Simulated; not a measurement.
# States layer by layer in Ni(111)

The density of states of Ni(111), projected onto the atoms of each layer (r²SCAN, 18 × 18 k-points in the plane). Symbols along the top name the layers, the dashed line is the Fermi level. The brightest or darkest 1 % of values share one colour.

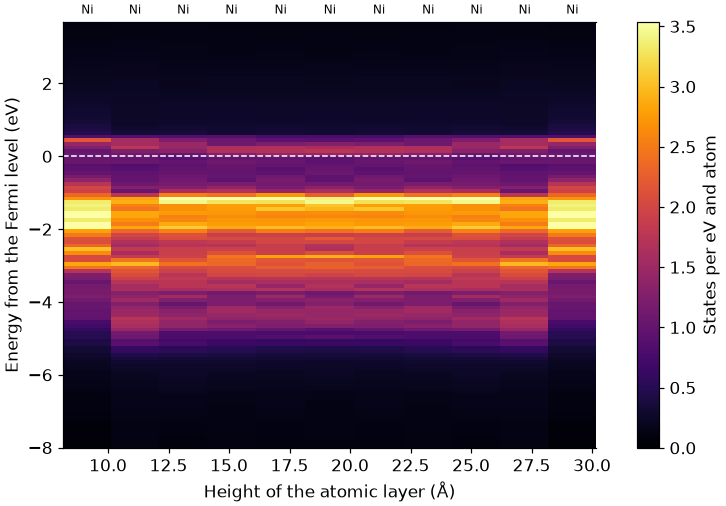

Within 1 eV of the Fermi level the lowest layer holds 1.13 states per eV and atom, the topmost 1.13 and the middle one 1.00. Of the filled states down to −8 eV, those at the surface spread less (root-mean-square width 1.38 eV) than those in the middle (1.52 eV), as atoms with fewer neighbours have narrower bands. Only some of the empty bands were computed, so the map stops below the last of them and may lack states near its top.

Run time: 15 min on 4 threads of Arm Neoverse V1, shared host (SCF, bands and DOS, r2SCAN, spin-polarised, Ni, 11 atoms, k-mesh 18×18×1, cutoff 500 eV).
